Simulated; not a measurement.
**CuCSe3: single-point calculation**

The run: single-point calculation of CuCSe3 (10 atoms in the cell). Method and program: DFT, r2SCAN, plane waves, PAW, Ueff = 5.8 eV on Cu d, no spin polarisation.

The structure is a generated one, with these elements put on the sites of a known structure type; it need not be a known phase. Figures and captions count atoms from 1; the log counts them from 0 in places.

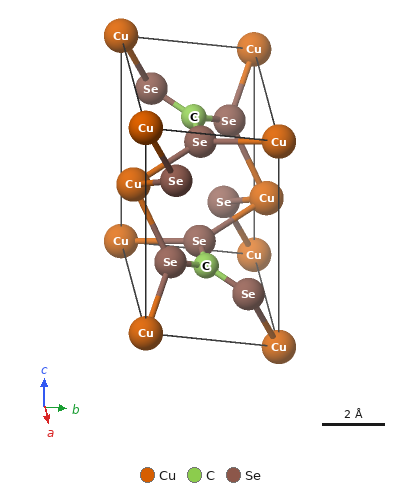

*The structure (ball-and-stick view of the cell of the calculation, seen at an oblique angle).*

The input:
```yaml
crystal:
  lattice:
    - [6.294724, 0.0, 0.0]
    - [-3.147362, 5.451394, 0.0]
    - [0.0, -3.634258, 6.772472]
  atoms:
    - { symbol: Cu, position: [0.0, 0.0, 0.0] }
    - { symbol: Cu, position: [0.5, 0.0, 0.5] }
    - { symbol: C, position: [0.25, 0.5, 0.75] }
    - { symbol: C, position: [0.75, 0.5, 0.25] }
    - { symbol: Se, position: [0.5181, 0.5, 0.75] }
    - { symbol: Se, position: [0.25, 0.7681, 0.75] }
    - { symbol: Se, position: [0.9819, 0.2319, 0.75] }
    - { symbol: Se, position: [0.4819, 0.5, 0.25] }
    - { symbol: Se, position: [0.75, 0.2319, 0.25] }
    - { symbol: Se, position: [0.0181, 0.7681, 0.25] }
  symmetry: { tolerance: 0.0003 }
kpoints:
  mp_grid: { grid: [4, 4, 4], shift: [0, 0, 0] }
magnetization:
  spin_polarized: false
scf:
  occupations: { method: fermi_dirac }
hamiltonian:
  pseudopotentials: { kind: paw }
  xc: r2scan
  hubbard:
    projectors: all-electron-ortho-atomic
    sites: [{ species: Cu, l: d, u_eff: 5.8 }]
basis:
  ecutwfc: 500
  ecutrho_ratio: 6
output:
  forces: true
  stress: true
  eigenvalues: true
```

Machine: 1 thread of Intel Xeon @ 2.50GHz (Skylake/Cascade Lake), 192 GiB of memory available, shared host.

Command:
```bash
dft run input.yaml --threads 1 --pin off --max-ram 2560MiB --backend cpu --events-out ev --progress --plain --runs-dir out
```

Log:
```
Warning: crystal.lattice misses the space group found at crystal.symmetry.tolerance 3.0e-4 in a digit that the deck types, which is why this is a warning: making the lattice exact moves one of its numbers by a whole unit of that number's last typed decimal, or more. The operation that it misses by the most changes a squared length by the fraction 1.55e-6. The run uses the lattice that is a stretch of the typed one, with no rotation, onto the one that keeps every operation to a double's rounding (on a very oblique basis the stretch itself rounds by more); the deck's lattice vector that moved farthest moved by 2.60e-6 Å. To run the lattice as typed, set crystal.symmetry.tolerance under 1.54e-6, the least fraction by which an operation that the lattice misses changes a squared length (the same key also sets how far an atom may lie from its image, so lowering it can lose operations that the atoms keep only within it), or set crystal.symmetry.detect: false (a key that needs symmetry detection or time reversal refuses this as the deck is read). crystal.lattice made exact, in Å and degrees: [[6.294725793358966, 0.0, 0.0], [-3.147362896679483, 5.451392446905696, -1.878178883147327e-6], [0.0, -3.6342592979374633, 6.772473252120461]]. Pasted over the deck's crystal.lattice, beside positions in fractional coordinates, it runs the same cell (given as lengths and angles, that cell in the form's own orientation, a rigid turn of the misfit's size from the one run here, for which a checkpoint.post_process_only pass over this run's state can be refused: where this run relaxes nothing, give such a pass this deck's own crystal.lattice, as typed; behind a relaxation, as crystal.lattice, the state's own cell, identity.cell in its checkpoint.json), and a matrix so pasted ends this notice, except on a very skew basis of the lattice, where the rounding of the pasted numbers themselves can read as a misfit: the cell is then moved again, and that move is told again. The lattice as run is in this notice's lattice.as_run_ang field (Run.prep()["deck_notices"] in Python, the deck_notice line of an events file, deck_notices of dft run --dry-run=json, or deck_notices in record.json in the deck's checkpoint.write directory).
Cu: projections on atomic orbitals take those of the free atom [Ne] 3s2 3p6 3d10 4s1, of charge +0.00 (hamiltonian.pseudopotentials.projection_atoms); the dataset's partial waves leave at most 2.0e-6 of an orbital's norm unspanned inside its sphere
C: projections on atomic orbitals take those of the free atom [He] 2s2 2p2, of charge +0.00 (hamiltonian.pseudopotentials.projection_atoms); the dataset's partial waves leave at most 3.7e-9 of an orbital's norm unspanned inside its sphere
Se: projections on atomic orbitals take those of the free atom [Ar] 3d10 4s2 4p4, of charge +0.00 (hamiltonian.pseudopotentials.projection_atoms); the dataset's partial waves leave at most 2.3e-6 of an orbital's norm unspanned inside its sphere
Engine: dft, x86_64-unknown-linux-gnu
Pseudopotentials: kind: paw
Pseudopotential: Cu, paw, valence charge 19, recommended cutoff 500 eV (meta_gga), Cu.paw
Pseudopotential: C, paw, valence charge 4, recommended cutoff 500 eV (meta_gga), C.paw
Pseudopotential: Se, paw, valence charge 16, recommended cutoff 500 eV (meta_gga), Se.paw
Functional definition: r2SCAN
  parameter k0 = 0.174
  parameter k1 = 0.065
  parameter a1 = 4.9479
  exchange = r2scan_x(k0 = k0, k1 = k1, a1 = a1)
  correlation = r2scan_c
Crystal: 10 atoms, lattice volume = 232.398 Å³
Basis set: ecut = 500 eV, 5881 PW (Γ), exchange–correlation on 240×240×288 points (64 copies of the dense FFT grid, shifted against one another)
Bands: 86, of which v1, the nominal top of the filled ones, is band 71 counted from 1 (70 counted from 0)
Symmetry: 12 space group operations
Space group: R-3c (ITA 167), of the structure as read, at distance tolerance 1.8e-3 Å
k-points: 13 of 64
Non-local potential: Cu, projectors of the file, l = 0: 3, l = 1: 2, l = 2: 3, l = 3: 1
Non-local potential: C, projectors of the file, l = 0: 2, l = 1: 2, l = 2: 1
Non-local potential: Se, projectors of the file, l = 0: 2, l = 1: 2, l = 2: 3, l = 3: 1
PAW form: soft (Blöchl's): semilocal exchange-correlation on the pseudo side does not see the compensation charge
PAW frozen core: Cu, regenerated for the run's functional (the file was generated under x = pbe(κ = 0.804, μ = 0.2195149727645171), c = pbe(β = 0.06672455060314922))
PAW frozen core: C, regenerated for the run's functional (the file was generated under x = pbe(κ = 0.804, μ = 0.2195149727645171), c = pbe(β = 0.06672455060314922))
PAW frozen core: Se, regenerated for the run's functional (the file was generated under x = pbe(κ = 0.804, μ = 0.2195149727645171), c = pbe(β = 0.06672455060314922))
PAW one-centre angular grid: Cu, 590 points (default); XC on 160 Gauss nodes
PAW one-centre angular grid: C, 302 points (default); XC on 239 of its mesh's 2573 points in the sphere
PAW one-centre angular grid: Se, 590 points (default); XC on 160 Gauss nodes
Initial density: superposition of atomic densities (chi_scale 0.1, normalization cell, long waves of neutral atoms under a Hubbard term (reshape's long-wave potential 0.02 eV rms, cloud 2.52 Å wide))
Initial wavefunctions: pseudopotential atomic-orbital guess
Functional: x = r2scan, c = r2scan; τ floored in thin density (d = 2e-4 eV/Å³)
SCF iter   1: F=—  HF=-46629.919918 eV  |F-HF|=—  |Δ(HF+E_count)|=         —  Δρ=8.57e-2  dr2=1.46e1  dr2_τ=9.13e-1  ethr=3.10e-3  ⟨swp⟩=5.4  Hψ=3836  notcnv=0  defer=28
preconditioner: auto → LDOS  [metal: Δε(μ)=0.005 eV  Ē_g=12.133 eV  σ=0.100 eV  W_gap=0.01  n_scr=64 (ndim 8)  ℏωp=19.8 eV  f_vac=0.077  D(μ)=4.68/eV (n_scr^D=22)  β→1.0]
SCF iter   2: F=—  HF=-46652.934271 eV  |F-HF|=—  |Δ(HF+E_count)|=    2.30e1  Δρ=4.36e-1  dr2=3.46e2  dr2_τ=1.41e0  ethr=3.10e-3  ⟨swp⟩=4.1  Hψ=2723  notcnv=0  defer=72  recentre
SCF iter   3: F=—  HF=-46628.160905 eV  |F-HF|=—  |Δ(HF+E_count)|=    2.48e1  Δρ=6.10e-2  dr2=7.52e0  dr2_τ=1.49e-1  ethr=3.10e-3  ⟨swp⟩=4.0  Hψ=3087  notcnv=0  defer=38
SCF iter   4: F=—  HF=-46626.608393 eV  |F-HF|=—  |Δ(HF+E_count)|=    1.55e0  Δρ=3.20e-2  dr2=2.31e0  dr2_τ=1.29e-2  ethr=3.10e-3  ⟨swp⟩=2.2  Hψ=1659  notcnv=0  defer=77
SCF iter   5: F=—  HF=-46626.049607 eV  |F-HF|=—  |Δ(HF+E_count)|=   5.59e-1  Δρ=8.82e-3  dr2=2.12e-1  dr2_τ=1.78e-3  ethr=1.63e-3  ⟨swp⟩=2.5  Hψ=1661  notcnv=0  defer=83
SCF iter   6: F=—  HF=-46626.010135 eV  |F-HF|=—  |Δ(HF+E_count)|=   3.95e-2  Δρ=2.77e-3  dr2=1.02e-2  dr2_τ=1.63e-4  ethr=1.50e-4  ⟨swp⟩=2.1  Hψ=1644  notcnv=0  defer=87
SCF iter   7: F=—  HF=-46626.014315 eV  |F-HF|=—  |Δ(HF+E_count)|=   4.18e-3  Δρ=3.13e-3  dr2=2.03e-2  dr2_τ=1.32e-4  ethr=7.21e-6  ⟨swp⟩=2.0  Hψ=1387  notcnv=0  defer=87
SCF iter   8: F=—  HF=-46626.013462 eV  |F-HF|=—  |Δ(HF+E_count)|=   8.53e-4  Δρ=2.48e-3  dr2=1.34e-2  dr2_τ=6.61e-5  ethr=7.21e-6  ⟨swp⟩=1.0  Hψ=1031  notcnv=0  defer=87
SCF iter   9: F=—  HF=-46626.011720 eV  |F-HF|=—  |Δ(HF+E_count)|=   1.74e-3  Δρ=1.35e-3  dr2=4.22e-3  dr2_τ=2.03e-5  ethr=7.21e-6  ⟨swp⟩=2.0  Hψ=1136  notcnv=0  defer=87
SCF iter  10: F=—  HF=-46626.010934 eV  |F-HF|=—  |Δ(HF+E_count)|=   7.86e-4  Δρ=9.32e-5  dr2=1.59e-5  dr2_τ=1.08e-6  ethr=2.97e-6  ⟨swp⟩=2.0  Hψ=1281  notcnv=0  defer=87
SCF iter  11: F=—  HF=-46626.010808 eV  |F-HF|=—  |Δ(HF+E_count)|=   1.26e-4  Δρ=4.14e-5  dr2=2.30e-6  dr2_τ=6.67e-8  ethr=1.12e-8  ⟨swp⟩=2.5  Hψ=1989  notcnv=0  defer=87
SCF iter  12: F=—  HF=-46626.010808 eV  |F-HF|=—  |Δ(HF+E_count)|=   5.70e-7  Δρ=1.64e-5  dr2=3.06e-7  dr2_τ=7.40e-9  ethr=1.62e-9  ⟨swp⟩=2.0  Hψ=1952  notcnv=0  defer=87
SCF iter  13: F=-46626.010808 eV  HF=-46626.010808 eV  |F-HF|=1.20e-8  |Δ(HF+E_count)|=   3.02e-8  Δρ=4.86e-6  dr2=3.89e-8  dr2_τ=1.59e-9  ethr=7.04e-11  ⟨swp⟩=12.0  Hψ=5381  notcnv=0
SCF 1 converged in 13 iterations: F = -46626.010808 eV  dr2 = 3.89e-8
  greatest PAW one-centre occupation: 1.000 electrons in one spin orbital (limit 2), on the Cu atom at site 1 (counted from 0), in its partial waves of l = 1
```

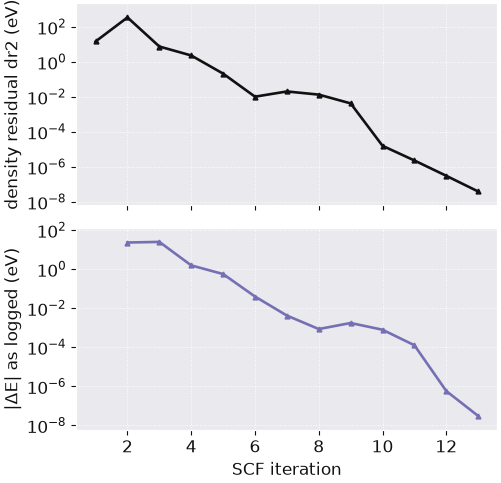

*Convergence of the self-consistent field: density residual dr2 and size of the energy change against the SCF iteration.*

The residual comes down, with one marked jump up, by a factor of about 25, at step 2.

```
SCF converged after 13 iterations
Free energy (F): -46626.010808 eV
Harris-Foulkes:  -46626.010808 eV  (|F-HF|=1.20e-8)
Internal energy: -46625.876313 eV  (E = F + TS)
E sigma→0 (E₀):  -46625.943561 eV
Entropy (-TS):   -0.134495 eV (-13.450 meV/atom)
Fermi energy:    5.848977 eV
--- Per-component energies (eV) ---
  E_band       = -3743.644746
  E_kinetic    = 1499.606913
  E_local      = -27490.314680  (includes V_loc(G=0)·N_el)
  E_nonlocal   = -2677.378798
  E_hartree    = 12878.210972
  E_xc         = -842.453368
  E_vxc        = -1001.348960  (∫ρ·V_xc dr)
  E_hubbard    = 0.507597  (on-site DFT+U / exact-exchange correction)
  E_vhub       = -56.469735  (the Hubbard potential's part of the band-sum identity)
  E_paw        = -15149.158579  (= ΣΔE_a)
  E_vpaw       = 169.976059  (= ΣTr[D̂ρ^β])
  E_aug_tail   = -0.000024  (compensation charges beyond the density's cutoff)
  E_vtau       = 55.859571  (kinetic-family band-sum trace: ∫τ·v_τ [+ j·A + Jᵃ·Aᵃ] dr)
  E_ewald      = -14833.655961
  E_core_change = -11.240385  (= ΣΔE_core)
  E_smearing   = -0.134495  (= −TS)
  E_closure    = 0.000000  (closes the sum)
  Σ components = -46626.010808   (vs F -46626.010808, Δ=0.00e0)
--- Forces (eV/Å), atoms counted from 1 ---
  atom   1  Cu    -0.00000000     0.00000000     0.00000000
  atom   2  Cu    -0.00000000    -0.00000000     0.00000000
  atom   3  C      0.00000000     0.00000000    -0.00000000
  atom   4  C     -0.00000000     0.00000000     0.00000000
  atom   5  Se     6.02700543     0.00000000    -0.00000000
  atom   6  Se    -3.01350271     5.21953981    -0.00000180
  atom   7  Se    -3.01350271    -5.21953981     0.00000180
  atom   8  Se    -6.02700543    -0.00000000     0.00000000
  atom   9  Se     3.01350271    -5.21953981     0.00000180
  atom  10  Se     3.01350271     5.21953981    -0.00000180
  max |Σ_I F_I| component: 4.44e-16 eV/Å
--- Stress (GPa, compression-positive) ---
       14.573897       0.000000       0.000000
        0.000000      14.573897      -0.000006
        0.000000      -0.000006      -3.673474
  P = ⅓ Tr σ = 8.4914 GPa (84.914 kbar)
--- Band table (eV; the first three rows and the last of 13) ---
  k-point 0: bands = ["-108.1599", "-108.1599", "-64.0473", "-64.0473", "-64.0473", "-64.0473", "-64.0465", "-64.0465", "-42.6248", "-42.6247", "-42.6115", "-42.6115", "-42.6114", "-42.6114", "-42.5549", "-42.5549", "-42.5548", "-42.5548", "-42.5459", "-42.5459", "-42.5073", "-42.5071", "-42.5044", "-42.5044", "-42.5043", "-42.5043", "-42.4285", "-42.4284", "-42.4283", "-42.4283", "-42.4283", "-42.4283", "-42.4254", "-42.4250", "-42.4244", "-42.4244", "-42.4241", "-42.4241", "-12.2902", "-12.1364", "-8.0070", "-8.0070", "-7.8816", "-7.8816", "-3.0257", "-2.5088", "-0.1062", "-0.0435", "-0.0435", "-0.0249", "-0.0249", "1.2769", "1.9947", "1.9947", "2.2903", "2.2903", "2.3276", "2.3693", "2.3821", "2.3821", "2.8412", "2.8412", "3.6407", "4.2044", "4.2044", "4.4975", "4.4975", "4.8736", "5.5175", "5.5175", "5.6077", "5.6077", "7.0559", "8.1549", "8.7770", "10.5862", "11.7797", "11.7797", "11.9995", "11.9995", "12.0249", "12.0541", "12.0541", "12.7244", "13.1502", "13.3322"]
  k-point 1: bands = ["-108.1599", "-108.1599", "-64.0473", "-64.0473", "-64.0473", "-64.0473", "-64.0465", "-64.0465", "-42.6248", "-42.6247", "-42.6114", "-42.6114", "-42.6114", "-42.6114", "-42.5548", "-42.5548", "-42.5548", "-42.5548", "-42.5459", "-42.5459", "-42.5073", "-42.5072", "-42.5043", "-42.5043", "-42.5043", "-42.5043", "-42.4285", "-42.4284", "-42.4283", "-42.4283", "-42.4283", "-42.4283", "-42.4253", "-42.4251", "-42.4244", "-42.4244", "-42.4241", "-42.4241", "-12.2681", "-12.1593", "-7.9893", "-7.9893", "-7.9006", "-7.9006", "-2.9792", "-2.6284", "-0.0328", "-0.0328", "-0.0191", "-0.0191", "0.1575", "1.1307", "2.0618", "2.0618", "2.2796", "2.2796", "2.3386", "2.3614", "2.3920", "2.3920", "2.6911", "2.6911", "3.7904", "4.4265", "4.4265", "4.5858", "4.5858", "4.6582", "5.2688", "5.2688", "5.5017", "5.5017", "7.0048", "7.5577", "9.3465", "10.5626", "11.6164", "11.6164", "11.8315", "11.8315", "12.5035", "12.6495", "12.6995", "12.6995", "13.1688", "13.4861"]
  k-point 2: bands = ["-108.1599", "-108.1599", "-64.0473", "-64.0473", "-64.0473", "-64.0473", "-64.0465", "-64.0465", "-42.6247", "-42.6247", "-42.6114", "-42.6114", "-42.6114", "-42.6114", "-42.5548", "-42.5548", "-42.5548", "-42.5548", "-42.5459", "-42.5459", "-42.5072", "-42.5072", "-42.5043", "-42.5043", "-42.5043", "-42.5043", "-42.4285", "-42.4285", "-42.4283", "-42.4283", "-42.4283", "-42.4283", "-42.4252", "-42.4252", "-42.4243", "-42.4243", "-42.4243", "-42.4243", "-12.2141", "-12.2141", "-7.9456", "-7.9456", "-7.9456", "-7.9456", "-2.8366", "-2.8366", "-0.0176", "-0.0176", "-0.0176", "-0.0176", "0.6981", "0.6981", "2.2090", "2.2090", "2.2090", "2.2090", "2.3513", "2.3513", "2.4678", "2.4678", "2.4678", "2.4678", "4.1960", "4.1960", "4.7373", "4.7373", "4.7373", "4.7373", "5.1257", "5.1257", "5.1257", "5.1257", "7.0635", "7.0635", "10.1258", "10.1258", "11.6396", "11.6396", "11.6396", "11.6396", "12.5197", "12.5197", "13.8274", "13.8274", "13.8984", "13.8984"]
  k-point 12: bands = ["-108.1599", "-108.1599", "-64.0473", "-64.0473", "-64.0473", "-64.0473", "-64.0465", "-64.0465", "-42.6249", "-42.6249", "-42.6114", "-42.6113", "-42.6113", "-42.6113", "-42.5549", "-42.5549", "-42.5549", "-42.5549", "-42.5458", "-42.5458", "-42.5072", "-42.5072", "-42.5044", "-42.5043", "-42.5043", "-42.5043", "-42.4284", "-42.4284", "-42.4283", "-42.4283", "-42.4283", "-42.4283", "-42.4252", "-42.4251", "-42.4244", "-42.4244", "-42.4242", "-42.4242", "-12.2103", "-12.1626", "-8.0863", "-8.0650", "-8.0208", "-7.9512", "-2.3578", "-2.2434", "-0.2711", "-0.0054", "0.0165", "0.1761", "0.4300", "0.8594", "2.1082", "2.1631", "2.2780", "2.3033", "2.3255", "2.3630", "2.3740", "2.3918", "2.4518", "2.5464", "3.3331", "3.3345", "3.8437", "4.2305", "4.7056", "4.7063", "4.9765", "5.2285", "5.8382", "6.3167", "7.9519", "8.6904", "9.2548", "10.0400", "10.3387", "10.4471", "12.0605", "12.1282", "12.3643", "12.9419", "13.2424", "13.5092", "14.1529", "14.3353"]
Occupation matrices written to [file]
```

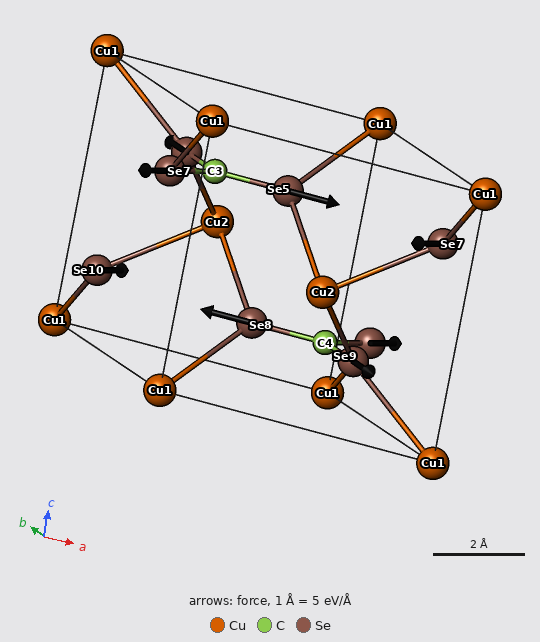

*Forces on the atoms as black arrows (ball-and-stick view of the cell of the calculation, seen slightly off an axis; atoms are numbered from 1 in the order of the input).*

The largest act on all 6 Se atoms (6.03 eV/Å). The geometry is not a stationary point of this energy.

Key numbers:

```csv
quantity,value
outcome,converged
space group (tolerance 0.01 Å),R-3c (167)
electrons treated,142
free energy,−46626.0108 eV
Fermi energy,5.849 eV
pressure,8.49 GPa
largest force (length of the vector),6.027 eV/Å
wall time,67 s
peak memory,2.1 GiB
```

Remarks:

Settings chosen away from the usual ones: basis.ecutrho_ratio set to 6. Warnings of the run: the structure was made exactly symmetric.
